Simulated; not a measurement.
# Si5Mo: the cost of one run

Program: an electronic-structure code. Level of theory: DFT PBE, scalar-relativistic, plane waves, PAW. These are calculated values, not measurements.

### 1 The starting structure

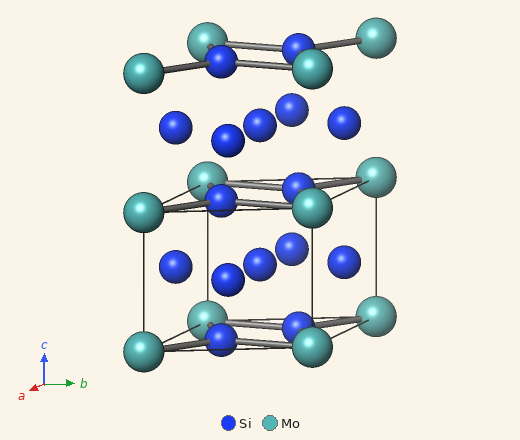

The starting structure, seen slightly off an axis (silicon blue, molybdenum teal). 1×1×2 cells are drawn. Atoms on the faces are drawn again on the opposite ones.

As a file:

```
CELL_PARAMETERS angstrom
5.12984 0.00000 0.00000
-2.56492 4.44257 0.00000
0.00000 0.00000 4.27662
ATOMIC_POSITIONS crystal
Si 0.50000 0.00000 0.50000
Si 0.50000 0.50000 0.50000
Si 0.00000 0.50000 0.50000
Si 0.33333 0.66667 0.00000
Si 0.66667 0.33333 0.00000
Mo 0.00000 0.00000 0.00000
```

The cell is invented: species swapped into a database cell of YFe5 (P6/mmm, No. 191), with Mo on the Y sites and Si on the Fe sites. Lengths come from tabulated atomic sizes and are only a guess.

### 2 The guess as it stands, on a coarse mesh

File input.yaml:

```yaml
crystal:
  lattice:
    - [5.12983893, 0.0, 0.0]
    - [-2.56491947, 4.44257083, 0.0]
    - [0.0, 0.0, 4.27662274]
  atoms:
    - { symbol: Si, position: [0.5, 0.0, 0.5] }
    - { symbol: Si, position: [0.5, 0.5, 0.5] }
    - { symbol: Si, position: [0.0, 0.5, 0.5] }
    - { symbol: Si, position: [0.33333333, 0.66666667, 0.0] }
    - { symbol: Si, position: [0.66666667, 0.33333333, 0.0] }
    - { symbol: Mo, position: [0.0, 0.0, 0.0] }
basis:
  ecutwfc: 420
kpoints:
  mp_grid: { grid: [6, 6, 4] }
hamiltonian:
  xc: pbe
scf:
  occupations: { method: gaussian, width: 0.1 }
  lower_state_search: "off"
output:
  forces: true
  stress: true
  eigenvalues: true
```

Run with:

```console
dft run input.yaml --threads 1 --pin off --max-ram 2560MiB --backend cpu --events-out ev --progress --plain --runs-dir out
```

**Question.** How long does this run take on 1 thread of Intel Xeon at 2.70GHz, shared host, and how much memory does it need?

About 3.1 s, with a peak of 0.38 GiB.
